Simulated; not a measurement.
# Na on Cu(111): change of the work function, part 2 of 3

How does one ordered layer of Na (fcc site) change the work function of Cu(111), and what dipole does each adsorbate carry?

Plane-wave DFT, PBE, built-in PAW.

So far, work function, upper face (eV): step 2 (the clean slab) 4.79.

## (3) Adsorbate added

System of this step: Na/Cu(111). The cell holds 17 atoms: 16 Cu and 1 Na. Its edges and angles: a = 5.105 Å, b = 5.105 Å, c = 26.945 Å, α = 90.0°, β = 90.0°, γ = 60.0°. Vacuum lies along c.

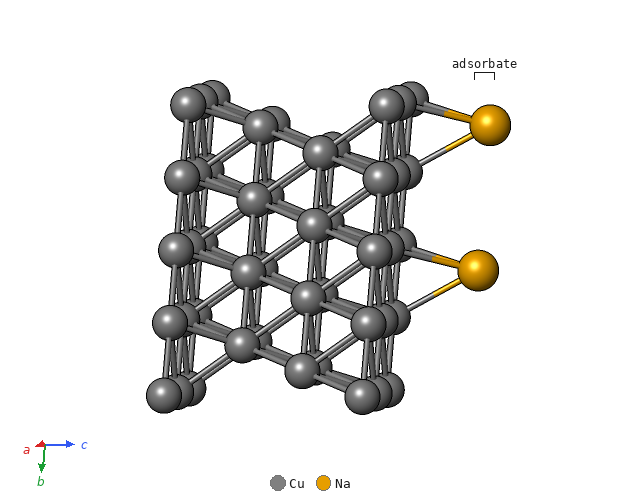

The cell of this step (copper grey, sodium orange). 1×2×1 cells are drawn. Some periodic images of atoms are drawn too.

The clean slab as it ended is repeated in the plane and the adsorbate is set on one face; the cell's size fixes the coverage, and the k-mesh shrinks with it to keep the sampling density about even. Adsorbate and upper layers relax, since the dipole depends on the height.

Input file input.yaml:

```yaml
crystal:
  lattice:
    - [5.1053109602, 1.0e-10, 0.0]
    - [2.5526554801, 4.4213289858, 0.0]
    - [0.0, 0.0, 26.9451372026]
  atoms:
    - { symbol: Cu, position: [0.0, 0.0, 0.3340120309] }
    - { symbol: Cu, position: [0.1666666667, 0.1666666667, 0.4113630741] }
    - { symbol: Cu, position: [0.3333333333, 0.3333333333, 0.4887141173] }
    - { symbol: Cu, position: [0.0, 0.0, 0.5660651605] }
    - { symbol: Cu, position: [0.0, 0.5, 0.3340120309] }
    - { symbol: Cu, position: [0.1666666667, 0.6666666667, 0.4113630741] }
    - { symbol: Cu, position: [0.3333333333, 0.8333333333, 0.4887141173] }
    - { symbol: Cu, position: [0.0, 0.5, 0.5660651605] }
    - { symbol: Cu, position: [0.5, 0.0, 0.3340120309] }
    - { symbol: Cu, position: [0.6666666667, 0.1666666667, 0.4113630741] }
    - { symbol: Cu, position: [0.8333333333, 0.3333333333, 0.4887141173] }
    - { symbol: Cu, position: [0.5, 0.0, 0.5660651605] }
    - { symbol: Cu, position: [0.5, 0.5, 0.3340120309] }
    - { symbol: Cu, position: [0.6666666667, 0.6666666667, 0.4113630741] }
    - { symbol: Cu, position: [0.8333333333, 0.8333333333, 0.4887141173] }
    - { symbol: Cu, position: [0.5, 0.5, 0.5660651605] }
    - { symbol: Na, position: [0.1666666667, 0.1666666667, 0.6659879691] }
kpoints:
  mp_grid: { grid: [6, 6, 1] }
hamiltonian:
  xc: pbe
scf:
  occupations: { method: fermi_dirac, width: 0.1 }
  convergence: { dr2_threshold: 1.0e-08 }
efield:
  axis: 3
  dipole_correction: true
  ramp_position: 0.97
  ramp_width: 0.06
relax:
  f_tol: 0.02
  max_steps: 60
  constraints: [{ sites: [0, 1, 4, 5, 8, 9, 12, 13] }]
output:
  dos: { projected: true, e_range: [-8, 4] }
  write_potential: true
  write_density: true
  volumetric_format: npy
  elf: true
```

Run with:

```console
> dft run input.yaml --threads 4 --pin off --max-ram 6144MiB --backend cpu --events-out ev --progress --plain --runs-dir out
```

Numbers of over 12 decimals in the logs are rounded to 6 here.

Output:

```text
[...]
Crystal: 17 atoms, lattice volume = 608.213 Å³
Basis set: ecut = 420 eV, 11989 PW (Γ), exchange–correlation on 72×72×384 points (8 copies of the dense FFT grid, shifted against one another)
Bands: 188, of which v1, the nominal top of the filled ones, is band 157 counted from 1 (156 counted from 0)
Symmetry: 6 space group operations
[...]
k-points: 7 of 36 (time reversal used)
[...]
SCF iter   1: F=—  HF=-107486.039757 eV  |F-HF|=—  |Δ(HF+E_count)|=         —  Δρ=1.92e-3  dr2=2.14e-1  ethr=1.77e-3  p=0.327 e·Å  D=9.74e-2 V/Å  ΔV_dip=-2.62 eV  dr2_dipole=9.99e-2  V_vac-E_F(+/−)=2.11/4.73 eV  ⟨swp⟩=6.6  Hψ=5180  notcnv=0  defer=98
[...]
SCF iter  14: F=-107486.052156 eV  HF=-107486.052156 eV  |F-HF|=4.37e-11  |Δ(HF+E_count)|=   1.64e-8  Δρ=3.88e-7  dr2=1.11e-9  ethr=3.19e-12  p=0.329 e·Å  D=9.78e-2 V/Å  ΔV_dip=-2.63 eV  dr2_dipole=6.90e-11  V_vac-E_F(+/−)=2.14/4.78 eV  ⟨swp⟩=15.1  Hψ=9756  notcnv=0
SCF 1 converged in 14 iterations: F = -107486.052156 eV  dr2 = 1.11e-9
[...]
relax step   1: F+E_penalty+E_count = -107486.05215647 eV  Δ(F+E_penalty+E_count) = +0.000e0 eV  max|allowed force component| = 4.223e-1 eV/Å  Δτ_max = 0.0000 Å  (14 SCF iters, accepted)
[...]
iter 1 solved again at ethr=2.16e-6 eV; its pass at ethr=3.10e-3 eV (dr2=6.75e-3 eV) is discarded
[...]
SCF iter  11: F=-107486.083910 eV  HF=-107486.083910 eV  |F-HF|=5.78e-9  |Δ(HF+E_count)|=   9.88e-9  Δρ=5.77e-7  dr2=2.08e-9  ethr=3.19e-12  p=0.336 e·Å  D=1.00e-1 V/Å  ΔV_dip=-2.70 eV  dr2_dipole=1.72e-11  V_vac-E_F(+/−)=2.08/4.78 eV  ⟨swp⟩=8.6  Hψ=7844  notcnv=0
SCF 2 converged in 11 iterations: F = -107486.083910 eV  dr2 = 2.08e-9
[...]
relax step   2: F+E_penalty+E_count = -107486.08391040 eV  Δ(F+E_penalty+E_count) = -3.175e-2 eV  max|allowed force component| = 3.317e-1 eV/Å  Δτ_max = 0.0796 Å  (11 SCF iters, accepted)
SCF iter   1: F=—  HF=-107486.120510 eV  |F-HF|=—  |Δ(HF+E_count)|=         —  Δρ=1.60e-3  dr2=1.45e-2  ethr=4.32e-5  p=0.336 e·Å  D=1.00e-1 V/Å  ΔV_dip=-2.70 eV  dr2_dipole=1.05e-3  V_vac-E_F(+/−)=2.09/4.78 eV  ⟨swp⟩=5.4  Hψ=3411  notcnv=0  defer=116
[...]
SCF iter  11: F=-107486.116164 eV  HF=-107486.116164 eV  |F-HF|=5.97e-10  |Δ(HF+E_count)|=   2.00e-8  Δρ=1.33e-6  dr2=7.19e-9  ethr=3.19e-12  p=0.347 e·Å  D=1.03e-1 V/Å  ΔV_dip=-2.78 eV  dr2_dipole=1.06e-10  V_vac-E_F(+/−)=2.00/4.79 eV  ⟨swp⟩=13.4  Hψ=9547  notcnv=0
SCF 3 converged in 11 iterations: F = -107486.116164 eV  dr2 = 7.19e-9
[...]
relax step   3: F+E_penalty+E_count = -107486.11616417 eV  Δ(F+E_penalty+E_count) = -3.225e-2 eV  max|allowed force component| = 1.529e-1 eV/Å  Δτ_max = 0.1200 Å  (11 SCF iters, accepted)
[...]
relax step   4: F+E_penalty+E_count = -107486.12142418 eV  Δ(F+E_penalty+E_count) = -5.260e-3 eV  max|allowed force component| = 5.632e-2 eV/Å  Δτ_max = 0.0962 Å  (10 SCF iters, accepted)
SCF iter   1: F=—  HF=-107486.122086 eV  |F-HF|=—  |Δ(HF+E_count)|=         —  Δρ=1.68e-4  dr2=4.61e-4  ethr=9.62e-7  p=0.354 e·Å  D=1.05e-1 V/Å  ΔV_dip=-2.84 eV  dr2_dipole=1.47e-5  V_vac-E_F(+/−)=1.95/4.79 eV  ⟨swp⟩=3.3  Hψ=2701  notcnv=0  defer=105
[...]
SCF iter   9: F=-107486.122145 eV  HF=-107486.122145 eV  |F-HF|=1.92e-9  |Δ(HF+E_count)|=   6.01e-9  Δρ=4.38e-7  dr2=1.99e-9  ethr=3.19e-12  p=0.353 e·Å  D=1.05e-1 V/Å  ΔV_dip=-2.83 eV  dr2_dipole=3.04e-13  V_vac-E_F(+/−)=1.96/4.79 eV  ⟨swp⟩=6.7  Hψ=8234  notcnv=0
SCF 5 converged in 9 iterations: F = -107486.122145 eV  dr2 = 1.99e-9
relax step   5: F+E_penalty+E_count = -107486.12214453 eV  Δ(F+E_penalty+E_count) = -7.204e-4 eV  max|allowed force component| = 3.234e-3 eV/Å  Δτ_max = 0.0204 Å  (9 SCF iters, accepted)
NSCF: frozen V_eff on 7 k-points
[...]
WARN: The output density's exchange-correlation potential varies sharply where the density is thin. Do not read a vacuum level from v_tot or v_xc, or from such a field of the output density. On a cell that repeats whose density bears no net charge and no dipole along the vacuum's axis use v_es (v_loc + v_h of the components); under efield.dipole_correction with no amplitude use v_es + v_field, which holds any externa [...]
SCF converged after 9 iterations
Free energy (F): -107486.122145 eV
[...]
Internal energy: -107485.925992 eV  (E = F + TS)
E sigma→0 (E₀):  -107486.024068 eV
Entropy (-TS):   -0.196152 eV (-11.538 meV/atom)
Fermi energy:    3.250111 eV
Dipole field:    D = 0.105003 V/Å  (p = 0.352934 e·Å, saw-weighted, corrected)
Work function:   Φ+ = 1.9638 eV   Φ− = 4.7931 eV
[...]
--- Forces (eV/Å), atoms counted from 1 ---
  atom   1  Cu    -0.00198734    -0.00114739     0.00757339
  atom   2  Cu     0.00000000    -0.00000000     0.03565032
  atom   3  Cu    -0.00003243    -0.00001872    -0.00044752
  atom   4  Cu    -0.00061751    -0.00035652    -0.00047634
  atom   5  Cu    -0.00000000     0.00229478     0.00757339
  atom   6  Cu     0.01641803    -0.00947895    -0.02191679
  atom   7  Cu    -0.00000000     0.00003744    -0.00044752
  atom   8  Cu    -0.00000000     0.00071303    -0.00047634
  atom   9  Cu     0.00198734    -0.00114739     0.00757339
  atom  10  Cu    -0.00000000     0.01895790    -0.02191679
  atom  11  Cu     0.00003243    -0.00001872    -0.00044752
  atom  12  Cu     0.00061751    -0.00035652    -0.00047634
  atom  13  Cu     0.00000000    -0.00000000     0.00698351
  atom  14  Cu    -0.01641803    -0.00947895    -0.02191679
  atom  15  Cu    -0.00000000     0.00000000     0.00025101
  atom  16  Cu    -0.00000000     0.00000000    -0.00027171
  atom  17  Na    -0.00000000     0.00000000     0.00323412
  max |Σ_I F_I| component: 4.55e-5 eV/Å
--- Band table (eV; the first three rows and the last of 7) ---
  k-point 0: bands = [... 153 lower, 2.9308, 2.9342, 2.9342, 3.5877, 3.9130, 3.9322, 3.9322, 4.4812, ... 27 higher]
  k-point 1: bands = [... 153 lower, 2.5378, 3.0135, 3.0172, 3.0538, 3.6602, 3.6789, 3.8272, 3.8853, ... 27 higher]
  k-point 2: bands = [... 153 lower, 2.6611, 2.7194, 3.0710, 3.0737, 3.6231, 3.6306, 3.8945, 4.7203, ... 27 higher]
  k-point 6: bands = [... 153 lower, 1.5902, 2.4000, 2.4206, 2.4284, 4.1300, 4.2150, 4.2461, 5.3226, ... 27 higher]
--- Relaxed structure (5 steps of the walk, 5 accepted, 0 SCFs on fresh bases) ---
  F+E_penalty+E_count = -107486.12214453 eV   max|allowed force component| = 3.234e-3 eV/Å
  atoms:
    - { symbol: Cu, position: [-1.7959490104491818e-17, -1.7959490104491815e-17, 0.334012] }
    - { symbol: Cu, position: [0.166667, 0.166667, 0.411363] }
    - { symbol: Cu, position: [0.334076, 0.334076, 0.488730] }
    - { symbol: Cu, position: [-0.00111253, -0.00111253, 0.565320] }
    - { symbol: Cu, position: [-2.7755575615628914e-17, 0.500000, 0.334012] }
    - { symbol: Cu, position: [0.166667, 0.666667, 0.411363] }
    - { symbol: Cu, position: [0.334076, 0.831848, 0.488730] }
    - { symbol: Cu, position: [-0.00111253, 0.502225, 0.565320] }
    - { symbol: Cu, position: [0.500000, -1.7959490104087922e-17, 0.334012] }
    - { symbol: Cu, position: [0.666667, 0.166667, 0.411363] }
    - { symbol: Cu, position: [0.831848, 0.334076, 0.488730] }
    - { symbol: Cu, position: [0.502225, -0.00111253, 0.565320] }
    - { symbol: Cu, position: [0.500000, 0.500000, 0.334012] }
    - { symbol: Cu, position: [0.666667, 0.666667, 0.411363] }
    - { symbol: Cu, position: [0.833333, 0.833333, 0.488020] }
    - { symbol: Cu, position: [0.500000, 0.500000, 0.568821] }
    - { symbol: Na, position: [0.166667, 0.166667, 0.655768] }
```

It took 2.3 min on 4 threads of Intel Xeon at 2.70GHz, shared host; peak memory 2.8 GiB.

Step by step:

| step | energy less that of the first step (eV) | largest force component (eV/Å) |
| --- | --- | --- |
| 1 | 0.0000 | 0.4223 |
| 2 | -0.0318 | 0.3317 |
| 3 | -0.0640 | 0.1529 |
| 4 | -0.0693 | 0.0563 |
| 5 | -0.0700 | 0.0032 |

Forces are held to the 6 operations that the run works with; a distortion that breaks them can't arise in this run.

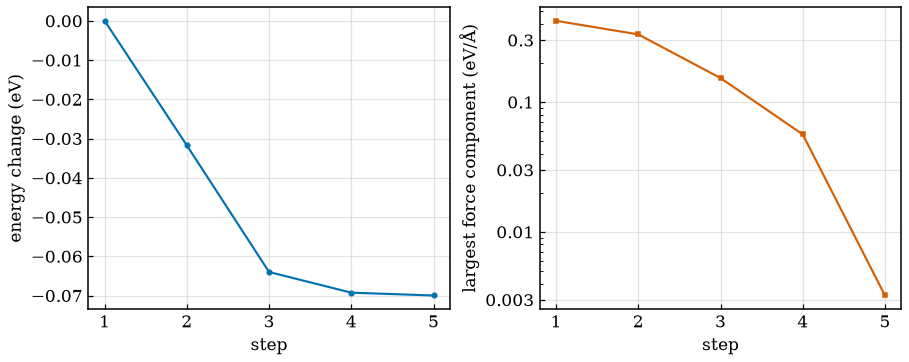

Energy and largest force along the relaxation.

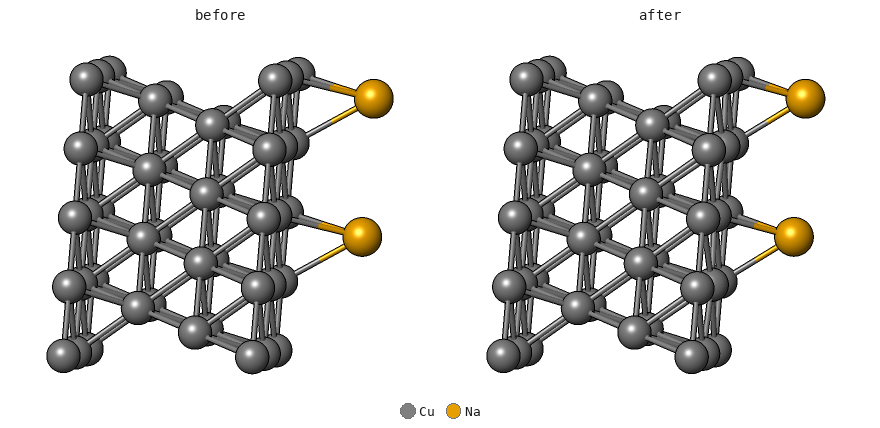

Before and after, at one scale.

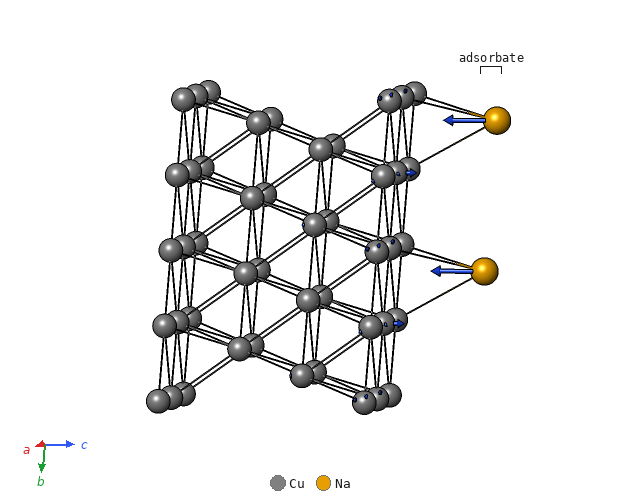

Displacements in the relaxation, exaggerated; the longest in the cell stands for 0.28 Å. 1×2×1 cells are drawn. Some periodic images of atoms are drawn too.

The atoms that moved most (Å):

| atom | dx | dy | dz | length |
| --- | --- | --- | --- | --- |
| Na17 | 0.000 | 0.000 | -0.275 | 0.275 |
| Cu16 | 0.000 | 0.000 | 0.074 | 0.074 |
| Cu4 | -0.009 | -0.005 | -0.020 | 0.022 |
| Cu12 | 0.009 | -0.005 | -0.020 | 0.022 |
| Cu8 | 0.000 | 0.010 | -0.020 | 0.022 |
| Cu15 | 0.000 | 0.000 | -0.019 | 0.019 |
| Cu11 | -0.006 | 0.003 | 0.000 | 0.007 |
| Cu7 | 0.000 | -0.007 | 0.000 | 0.007 |

The relaxed structure:

```cif
data_structure
_symmetry_space_group_name_H-M 'P 1'
_symmetry_Int_Tables_number 1
_cell_length_a 5.1053
_cell_length_b 5.1053
_cell_length_c 26.9451
_cell_angle_alpha 90.000
_cell_angle_beta 90.000
_cell_angle_gamma 60.000
_cell_volume 608.21
loop_
_atom_site_label
_atom_site_type_symbol
_atom_site_fract_x
_atom_site_fract_y
_atom_site_fract_z
_atom_site_occupancy
Cu1 Cu 0.00000 0.00000 0.33401 1
Cu2 Cu 0.16667 0.16667 0.41136 1
Cu3 Cu 0.33408 0.33408 0.48873 1
Cu4 Cu 0.99889 0.99889 0.56532 1
Cu5 Cu 0.00000 0.50000 0.33401 1
Cu6 Cu 0.16667 0.66667 0.41136 1
Cu7 Cu 0.33408 0.83185 0.48873 1
Cu8 Cu 0.99889 0.50223 0.56532 1
Cu9 Cu 0.50000 0.00000 0.33401 1
Cu10 Cu 0.66667 0.16667 0.41136 1
Cu11 Cu 0.83185 0.33408 0.48873 1
Cu12 Cu 0.50223 0.99889 0.56532 1
Cu13 Cu 0.50000 0.50000 0.33401 1
Cu14 Cu 0.66667 0.66667 0.41136 1
Cu15 Cu 0.83333 0.83333 0.48802 1
Cu16 Cu 0.50000 0.50000 0.56882 1
Na17 Na 0.16667 0.16667 0.65577 1
```

This step gave:

| Property | Result |
| --- | --- |
| energy at zero smearing | -107486.0241 eV |
| work function, upper face | 1.964 eV |
| work function, lower face | 4.793 eV |
| dipole along the normal | 0.3529 e·Å |
| step between the vacuum levels | -2.829 eV |

Running mean over 2.084 Å of the planar mean; the ramp of the sawtooth is left out. Table of electron's electrostatic potential energy less the Fermi level by z:

| z (Å) | electron's electrostatic potential energy less the Fermi level (eV) |
| --- | --- |
| 4 | 4.79 |
| 6 | 4.74 |
| 8 | -2.78 |
| 10 | -8.81 |
| 12 | -8.87 |
| 14 | -8.76 |
| 16 | -5.84 |
| 18 | 0.00826 |
| 20 | 1.76 |
| 22 | 1.95 |

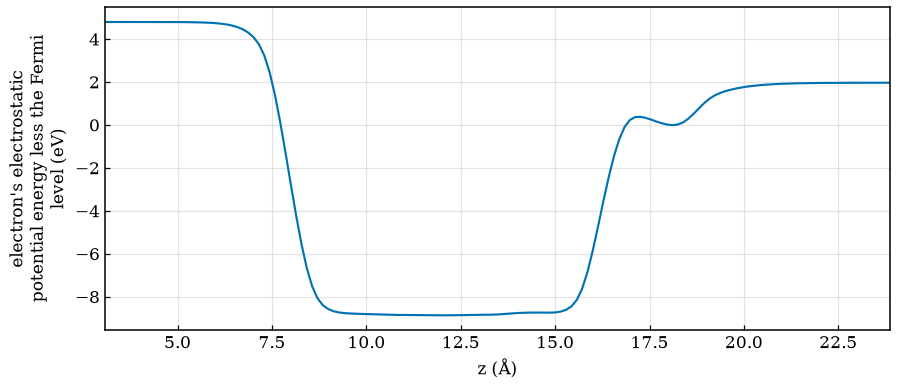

Electron's electrostatic potential energy less the Fermi level against z.

(Continued in part 3 of 3.)

[Logs are printed without paths, hosts, clocks, repeated set-up lines and the standing remarks that a program may print on its own settings, such as how far it seeks lower states.]

[Hosts, paths, dates, database ids (printed as entryN), source tags and the programs' standing remarks are cut or masked in the printed files.]

[Maps of the electrostatic potential energy from the program leave out the sawtooth potential of an applied field or a dipole correction, so their vacuum need not be flat; planar profiles and work functions include it.]
